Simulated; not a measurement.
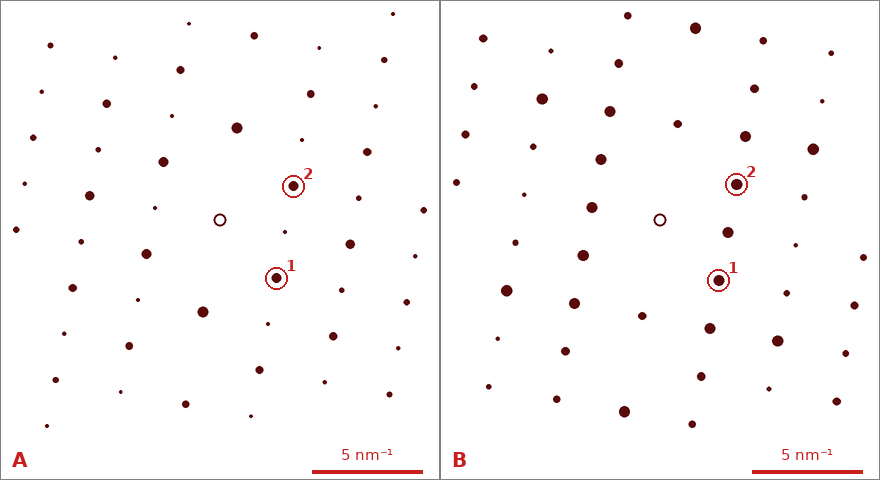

Kinematic electron diffraction patterns (120 kV, B = 0.5 Å², same scale) along [110] of the run's own cell, for the start and the end of one relaxation of BAu with DFT, PAW plane waves, pbe. k mesh 7×7×7. The start is a generated model structure, and the relaxation ends in the nearest stationary point of its symmetry, not necessarily the ground state. Spot 1 is -1 1 -1 and spot 2 is -1 1 1 in both.

Start structure:

```yaml
crystal:
  lattice:
    - [4.50523, 0.00000, 0.00000]
    - [0.00000, 4.50523, 0.00000]
    - [0.00000, 0.00000, 4.50523]
  atoms:
    - { symbol: B, position: [0.84000, 0.84000, 0.84000] }
    - { symbol: B, position: [0.66000, 0.16000, 0.34000] }
    - { symbol: B, position: [0.34000, 0.66000, 0.16000] }
    - { symbol: B, position: [0.16000, 0.34000, 0.66000] }
    - { symbol: Au, position: [0.14000, 0.14000, 0.14000] }
    - { symbol: Au, position: [0.36000, 0.86000, 0.64000] }
    - { symbol: Au, position: [0.64000, 0.36000, 0.86000] }
    - { symbol: Au, position: [0.86000, 0.64000, 0.36000] }
```

> Which pattern belongs to the start structure, and which to the relaxed one?

B is the start: its cell gives d(1) = 2.601 Å, d(2) = 2.601 Å and an angle of 70.5°. A is the relaxed structure, with d(1) = 2.709 Å (+4.2 %), d(2) = 2.709 Å (+4.2 %) and 70.5°.

> Name reflections whose intensity changes strongly on relaxation.

1 -1 0 goes from 90 to 0.38 % of the strongest spot; 1 -1 -2 goes from 86 to 0.49 % of the strongest spot; 2 -2 0 goes from 0.83 to 49 % of the strongest spot.

> What did the relaxation do to the structure and the energy?

The volume changed by +13.0 % to 12.91 Å³ an atom; with the mean shift removed, the atoms moved by up to 0.74 Å relative to the cell (Au most); the space group stayed P2_13 (No. 198); the free energy fell by 410 meV an atom. Relaxed cell: a = 4.692 Å, b = 4.692 Å, c = 4.692 Å, α = 90.00°, β = 90.00°, γ = 90.00°.

The run behind this (8 atoms in its input) took 2.3 min of wall time on 2 threads of Arm Neoverse V1, with a peak memory of 0.41 GiB. The command was `dft run input.yaml --threads 2 --pin off --max-ram 2560MiB --backend cpu --events-out ev --progress --plain --runs-dir out`. The host was shared, and the program was a development build.
